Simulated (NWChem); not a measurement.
## Energy and gradient calculation, with input and output: C₃H₆B (charge −1)

- system: C₃H₆B, charge −1
- method: MP2/def2-SVPD, RHF (NWChem 7.3.0)

The geometry comes from this level: GFN2-xTB.

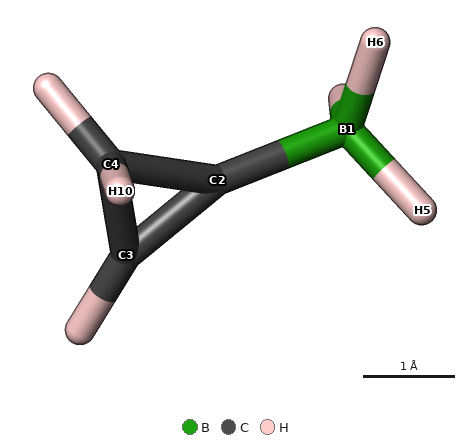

*The input geometry (stick view, seen at a tilt; atoms are numbered from 1 in the order of the input).*

Bond lengths as drawn: B–C 1.59 Å, B–H 1.22 Å, C–C 1.31 to 1.53 Å and C–H 1.07 to 1.10 Å.

Input file
```python
from ase.io import read
from ase.calculators.nwchem import NWChem

system = read('work.xyz')

calc = NWChem(
    label='work',
    theory='mp2',
    memory='2200 mb',
    basis='def2-SVPD',
    basispar='spherical bse',
    charge=-1,
    scf={'nopen': '0', 'rhf': None, 'thresh': '1e-08', 'maxiter': '80'},
    mp2={'freeze': 'core 4', 'tight': None},
)
system.calc = calc

forces = system.get_forces()
print(f"energy = {system.get_potential_energy():.6f} eV")
print("forces (eV/A):")
for s, f in zip(system.symbols, forces):
    print(f"{s:2s} {f[0]:10.5f} {f[1]:10.5f} {f[2]:10.5f}")
```

File work.xyz
```
10

B     -0.996420     0.886700    -0.824160
C     -0.064620    -0.147040    -0.054800
C      0.330980    -1.353900     0.258800
C      1.102410    -0.276500     0.923100
H     -0.865830     0.707800    -2.028910
H     -0.706390     2.039040    -0.542830
H     -2.160720     0.664330    -0.515100
H      0.280690    -2.420250     0.196750
H      0.957400    -0.060240     1.988010
H      2.122500    -0.039940     0.599140
```

File work.nwi
```
title "work"

permanent_dir work

scratch_dir work

start work

geometry units angstrom nocenter noautosym noautoz
  B  -9.9641999999999997e-01 8.8670000000000004e-01 -8.2416000000000000e-01
  C  -6.4619999999999997e-02 -1.4704000000000000e-01 -5.4800000000000001e-02
  C  3.3098000000000000e-01 -1.3539000000000001e+00 2.5879999999999997e-01
  C  1.1024099999999999e+00 -2.7650000000000002e-01 9.2310000000000003e-01
  H  -8.6582999999999999e-01 7.0779999999999998e-01 -2.0289100000000002e+00
  H  -7.0638999999999996e-01 2.0390400000000000e+00 -5.4283000000000003e-01
  H  -2.1607200000000000e+00 6.6432999999999998e-01 -5.1510000000000000e-01
  H  2.8069000000000000e-01 -2.4202499999999998e+00 1.9675000000000001e-01
  H  9.5740000000000003e-01 -6.0240000000000002e-02 1.9880100000000001e+00
  H  2.1225000000000001e+00 -3.9940000000000003e-02 5.9914000000000001e-01
end

charge -1

memory 2200 mb

basis spherical bse noprint
   * library def2-SVPD
end

scf
  nopen 0
  rhf
  thresh 1e-08
  maxiter 80
end
mp2
  freeze core 4
  tight
end

task mp2 gradient
```

Run on 1 thread of AMD EPYC (Zen 4), 16 GiB of memory available, shared host.

Run as:
```bash
export ASE_NWCHEM_COMMAND="nwchem PREFIX.nwi > PREFIX.nwo"
python run.py
```

Output
```
energy = -3867.346447 eV
forces (eV/A):
B    -0.06011    0.06921   -0.03723
C    -0.32175    0.46486   -0.26909
C     0.38273   -0.41724    0.31846
C     0.36947    0.04695    0.30961
H     0.00571   -0.02396   -0.35214
H     0.08598    0.34124    0.08181
H    -0.34890   -0.03430    0.05250
H    -0.21896   -0.68463   -0.19222
H    -0.12989    0.11297    0.25742
H     0.23567    0.12496   -0.16908
```

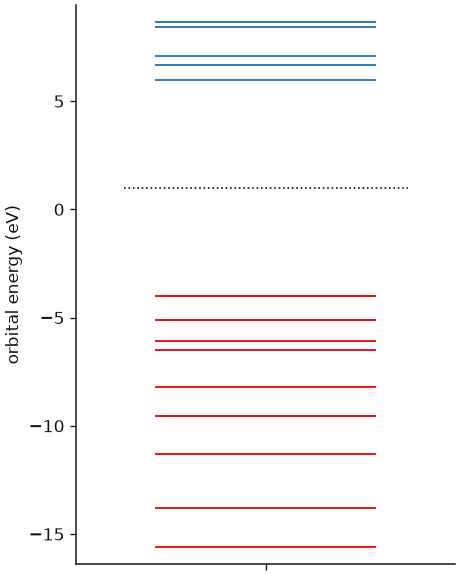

*Orbital energies near the frontier (SCF reference); the dotted line parts filled from empty levels, and levels within 0.02 eV of each other stand side by side.*

Highest filled −4.00 eV, lowest empty 5.99 eV, 9.99 eV apart.

Summary

| quantity | value |
| --- | --- |
| outcome | converged |
| total energy | −142.122362 hartree |
| SCF energy | −141.579942 hartree |
| correlation energy | −0.542420 hartree |
| basis functions | 128 |
| largest force | 0.744 eV/Å |
| HOMO of the SCF reference | −4.00 eV |
| LUMO of the SCF reference | 5.99 eV |
| wall time | 73 s |
| peak memory | 0.59 GiB |
